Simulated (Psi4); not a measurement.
Run report: CHO2 (charge −1), energy and gradient calculation

System: CHO2 (formate(1-)), charge −1.
Method: HF/3-21G, RHF (Psi4 1.11).

A bond length was changed on purpose from its optimised value.

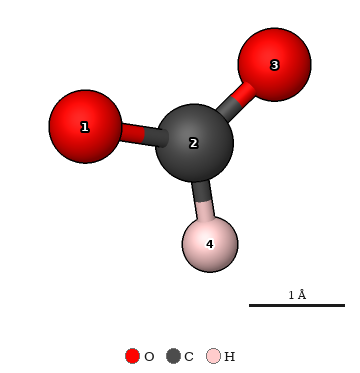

The input geometry (ball-and-stick view, seen at a tilt; atoms are numbered from 1 in the order of the input). Bond lengths as drawn: C–H 1.14 Å and C–O 1.25 to 1.43 Å.

## The input (cho2.dat)
```
memory 2200 mb

molecule system {
  -1 1
  O     -1.360117     0.027465     0.479906
  C     -0.008510    -0.020630     0.007780
  O      0.790720    -0.973690    -0.058790
  H      0.401570     0.973130    -0.367300
  symmetry c1
  no_reorient
  no_com
}

set puream true
set e_convergence 1e-09
set d_convergence 1e-08
set scf_type pk

E, wfn = gradient('hf/3-21G', return_wfn=True)
oeprop(wfn, 'DIPOLE', 'WIBERG_LOWDIN_INDICES', 'MAYER_INDICES', title='HF')
```

Run on 1 thread of Intel Xeon (Sapphire Rapids), 32 GiB of memory available, shared host.

Launched with:
```bash
psi4 -i cho2.dat -o cho2.out -n 1
```

## The program's output
```
Psi4 1.11 release

gradient() will perform analytic gradient computation.

   => Loading Basis Set <=

    Name: 3-21G
    Role: ORBITAL
    Keyword: BASIS

         ---------------------------------------------------------
                                   SCF
                              RHF Reference
                        1 Threads,   2098 MiB Core
         ---------------------------------------------------------

  ==> Geometry <==

    Molecular point group: c1
    Full point group: C1

    Geometry (in Angstrom), charge = -1, multiplicity = 1:

       Center              X                  Y                   Z               Mass
    ------------   -----------------  -----------------  -----------------  -----------------
         O           -1.360117000000     0.027465000000     0.479906000000    15.994914619570
         C           -0.008510000000    -0.020630000000     0.007780000000    12.000000000000
         O            0.790720000000    -0.973690000000    -0.058790000000    15.994914619570
         H            0.401570000000     0.973130000000    -0.367300000000     1.007825032230

  Running in c1 symmetry.

  Rotational constants: A =      1.40742  B =      0.35276  C =      0.28207 [cm^-1]
  Rotational constants: A =  42193.24924  B =  10575.60570  C =   8456.10858 [MHz]
  Nuclear repulsion =   58.889904980791300

  Charge       = -1
  Multiplicity = 1
  Electrons    = 24
  Nalpha       = 12
  Nbeta        = 12

  ==> Algorithm <==

  SCF Algorithm Type is PK.
  DIIS enabled.
  MOM disabled.
  Fractional occupation disabled.
  Guess Type is SAD.
  Energy threshold   = 1.00e-09
  Density threshold  = 1.00e-08
  Integral threshold = 1.00e-12

  ==> Primary Basis <==

  Basis Set: 3-21G
    Blend: 3-21G
    Number of shells: 17
    Number of basis functions: 29
    Number of Cartesian functions: 29
    Spherical Harmonics?: true
    Max angular momentum: 1

  ==> Integral Setup <==

  Using in-core PK algorithm.
   Calculation information:
      Number of atoms:                   4
      Number of AO shells:              17
      Number of primitives:             30
      Number of atomic orbitals:        29
      Number of basis functions:        29

      Integral cutoff                 1.00e-12
      Number of threads:                 1

  Performing in-core PK
  Using 189660 doubles for integral storage.
  We computed 10844 shell quartets total.
  Whereas there are 11781 unique shell quartets.

  ==> DiskJK: Disk-Based J/K Matrices <==

    J tasked:                  Yes
    K tasked:                  Yes
    wK tasked:                  No
    Memory [MiB]:             1573
    Schwarz Cutoff:          1E-12

  Minimum eigenvalue in the overlap matrix is 4.5146053927E-02.
  Reciprocal condition number of the overlap matrix is 1.3972877081E-02.
    Using symmetric orthogonalization.

  ==> Pre-Iterations <==

  SCF Guess: Superposition of Atomic Densities via on-the-fly atomic UHF (no occupation information).

   -------------------------
    Irrep   Nso     Nmo
   -------------------------
     A         29      29
   -------------------------
    Total      29      29
   -------------------------

  ==> Iterations <==

                        Total Energy        Delta E     RMS |[F,P]|

   @RHF iter SAD:  -185.83499230516742   -1.85835e+02   0.00000e+00
   @RHF iter   1:  -186.92438967275217   -1.08940e+00   2.11294e-02 DIIS/ADIIS
   @RHF iter   2:  -186.99715567246005   -7.27660e-02   1.61941e-02 DIIS/ADIIS
   @RHF iter   3:  -187.07341621967848   -7.62605e-02   1.56698e-03 DIIS/ADIIS
   @RHF iter   4:  -187.07451019906489   -1.09398e-03   7.76596e-04 DIIS/ADIIS
   @RHF iter   5:  -187.07486881524139   -3.58616e-04   2.53668e-04 DIIS/ADIIS
   @RHF iter   6:  -187.07494445574486   -7.56405e-05   1.11458e-04 DIIS/ADIIS
   @RHF iter   7:  -187.07496803458278   -2.35788e-05   3.99912e-05 DIIS
   @RHF iter   8:  -187.07497083222779   -2.79765e-06   8.84682e-06 DIIS
   @RHF iter   9:  -187.07497099672395   -1.64496e-07   1.83292e-06 DIIS
   @RHF iter  10:  -187.07497099989473   -3.17078e-09   4.43360e-07 DIIS
   @RHF iter  11:  -187.07497100018702   -2.92289e-10   8.28227e-08 DIIS
   @RHF iter  12:  -187.07497100019674   -9.72022e-12   1.67436e-08 DIIS
   @RHF iter  13:  -187.07497100019697   -2.27374e-13   3.67163e-09 DIIS
  Energy and wave function converged.

  ==> Post-Iterations <==

    Orbital Energies [Eh]
    ---------------------

    Doubly Occupied:

       1A    -20.167907     2A    -20.110178     3A    -11.056797
       4A     -1.118317     5A     -0.951566     6A     -0.531113
       7A     -0.376616     8A     -0.310449     9A     -0.288576
      10A     -0.150536    11A     -0.130717    12A     -0.112539

    Virtual:

      13A      0.444651    14A      0.527659    15A      0.737933
      16A      0.787159    17A      1.199971    18A      1.247971
      19A      1.333353    20A      1.402345    21A      1.720643
      22A      2.103416    23A      2.173425    24A      2.209952
      25A      2.225386    26A      2.285721    27A      2.310549
      28A      3.542742    29A      3.676211

    Final Occupation by Irrep:
              A
    DOCC [    12 ]
    NA   [    12 ]
    NB   [    12 ]

  @RHF Final Energy:  -187.07497100019697

   => Energetics <=

    Nuclear Repulsion Energy =             58.8899049807913002
    One-Electron Energy =                -381.3191293332736223
    Two-Electron Energy =                 135.3542533522853546
    Total Energy =                       -187.0749710001969675

Computation Completed

Properties will be evaluated at   0.000000,   0.000000,   0.000000 [a0]

Properties computed using the SCF density matrix

 Multipole Moments:

 ------------------------------------------------------------------------------------
     Multipole            Electronic (a.u.)      Nuclear  (a.u.)        Total (a.u.)
 ------------------------------------------------------------------------------------

 L = 1.  Multiply by 2.5417464519 to convert [e a0] to [Debye]
 Dipole X            :          8.8628037           -7.9456672            0.9171366
 Dipole Y            :         13.7000964          -12.6998099            1.0002864
 Dipole Z            :         -6.3183291            5.7604673           -0.5578618
 Magnitude           :                                                    1.4672840

 ------------------------------------------------------------------------------------

	total time  =          1 seconds =       0.02 minutes

         ------------------------------------------------------------
                                   SCF GRAD
         ------------------------------------------------------------

  ==> Geometry <==

    Molecular point group: c1
    Full point group: C1

    Geometry (in Angstrom), charge = -1, multiplicity = 1:

       Center              X                  Y                   Z               Mass
    ------------   -----------------  -----------------  -----------------  -----------------
         O           -1.360117000000     0.027465000000     0.479906000000    15.994914619570
         C           -0.008510000000    -0.020630000000     0.007780000000    12.000000000000
         O            0.790720000000    -0.973690000000    -0.058790000000    15.994914619570
         H            0.401570000000     0.973130000000    -0.367300000000     1.007825032230

  Nuclear repulsion =   58.889904980791300

  ==> Basis Set <==

  Basis Set: 3-21G
    Blend: 3-21G
    Number of shells: 17
    Number of basis functions: 29
    Number of Cartesian functions: 29
    Spherical Harmonics?: true
    Max angular momentum: 1

  ==> DirectJKGrad: Integral-Direct SCF Gradients <==

    Gradient:                    1
    J tasked:                  Yes
    K tasked:                  Yes
    wK tasked:                  No
    Integrals threads:           1
    Schwarz Cutoff:          1E-12

  -Total Gradient:
     Atom            X                  Y                   Z
    ------   -----------------  -----------------  -----------------
       1       -0.129534160957     0.003716568809     0.045453393106
       2        0.100531441627    -0.001535408892    -0.035589324271
       3        0.017064110324    -0.012106317345    -0.003315309572
       4        0.011938609007     0.009925157428    -0.006548759263

	total time  =          0 seconds =       0.00 minutes

Properties will be evaluated at   0.000000,   0.000000,   0.000000 [a0]

Properties computed using the HF density matrix

 Multipole Moments:

 ------------------------------------------------------------------------------------
     Multipole            Electronic (a.u.)      Nuclear  (a.u.)        Total (a.u.)
 ------------------------------------------------------------------------------------

 L = 1.  Multiply by 2.5417464519 to convert [e a0] to [Debye]
 Dipole X            :          8.8628037           -7.9456672            0.9171366
 Dipole Y            :         13.7000964          -12.6998099            1.0002864
 Dipole Z            :         -6.3183291            5.7604673           -0.5578618
 Magnitude           :                                                    1.4672840

 ------------------------------------------------------------------------------------

  Mayer Bond Indices:

  Irrep: 1 Size: 4 x 4

                 1                   2                   3                   4

    1     0.00000000000000     1.42976795498190     0.16651461423768     0.05054823282131
    2     1.42976795498190     0.00000000000000     1.55781055990617     0.83227312563651
    3     0.16651461423768     1.55781055990617     0.00000000000000     0.04385467336302
    4     0.05054823282131     0.83227312563651     0.04385467336302     0.00000000000000

  Atomic Valences:

 #  #
 Irrep: 1
      1:    1.646830802040887
      2:    3.819851640524579
      3:    1.768179847506868
      4:    0.926676031820832

  Wiberg Bond Indices using Orthogonal Lowdin Orbitals:

  Irrep: 1 Size: 4 x 4

                 1                   2                   3                   4

    1     0.00000000000000     1.55826075749495     0.25064265716907     0.05956379901521
    2     1.55826075749495     0.00000000000000     1.86443441532236     0.88655348016855
    3     0.25064265716907     1.86443441532236     0.00000000000000     0.06729777073535
    4     0.05956379901521     0.88655348016855     0.06729777073535     0.00000000000000

  Atomic Valences:

 #  #
 Irrep: 1
      1:    1.868467213679227
      2:    4.309248652985857
      3:    2.182374843226776
      4:    1.013415049919103

    Psi4 run time: 0:00:00.62
```

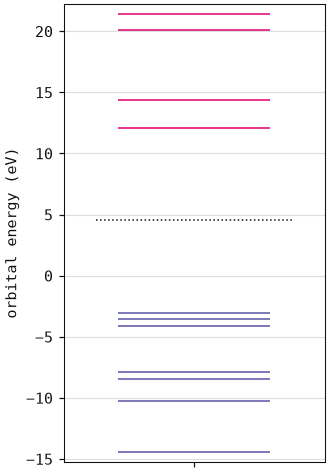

Orbital energies near the frontier; the dotted line parts filled from empty levels, and levels within 0.02 eV of each other stand side by side. Highest filled −3.06 eV, lowest empty 12.10 eV, 15.16 eV apart.

## Summary

| quantity | value |
| --- | --- |
| outcome | converged |
| total energy | −187.074971 hartree |
| basis functions | 29 |
| largest force | 7.062 eV/Å |
| HOMO | −3.06 eV |
| LUMO | 12.10 eV |
| wall time | 1.9 s |
| peak memory | 0.18 GiB |
